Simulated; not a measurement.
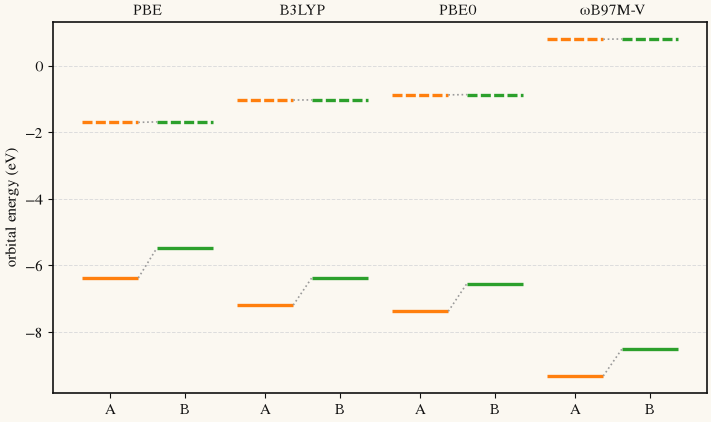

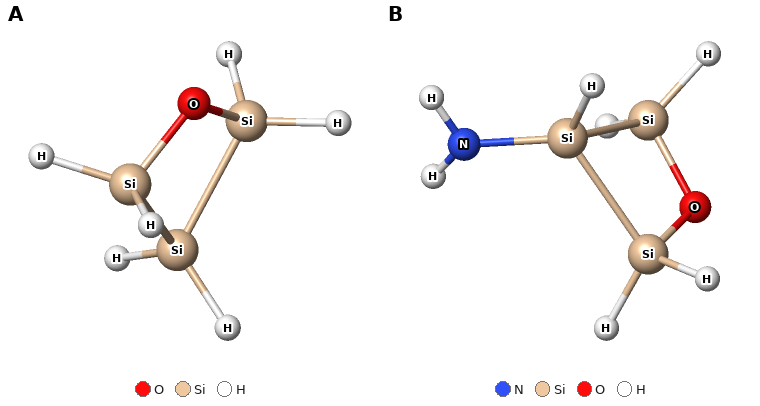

One change: A, Si₃H₆O (SMILES O1[SiH2][SiH2][SiH2]1), becomes B, Si₃NH₇O (SMILES N[SiH]1[SiH2]O[SiH2]1). H on Si is replaced by NH₂. HOMO (solid) and LUMO (dashed) computed in def2-TZVPP at PBE0-D4/def2-TZVP geometries, both minima by their frequencies, gas phase. Empty levels above zero depend strongly on the basis.

Q: What does the change do to HOMO and LUMO?

A: PBE: the HOMO rises by 0.90 eV, the LUMO hardly moves, and the separation goes from 4.67 to 3.79 eV. B3LYP: the HOMO rises by 0.82 eV, the LUMO hardly moves, and the separation goes from 6.16 to 5.34 eV. PBE0: the HOMO rises by 0.83 eV, the LUMO hardly moves, and the separation goes from 6.50 to 5.67 eV. ωB97M-V: the HOMO rises by 0.81 eV, the LUMO hardly moves, and the separation goes from 10.11 to 9.31 eV.

Q: Do the functionals agree on the effect?

A: They agree on the direction for both levels; the HOMO shift lies between 0.81 and 0.90 eV and the LUMO shift between 0.00 and 0.01 eV, while the separations themselves differ by up to 5.5 eV between functionals.
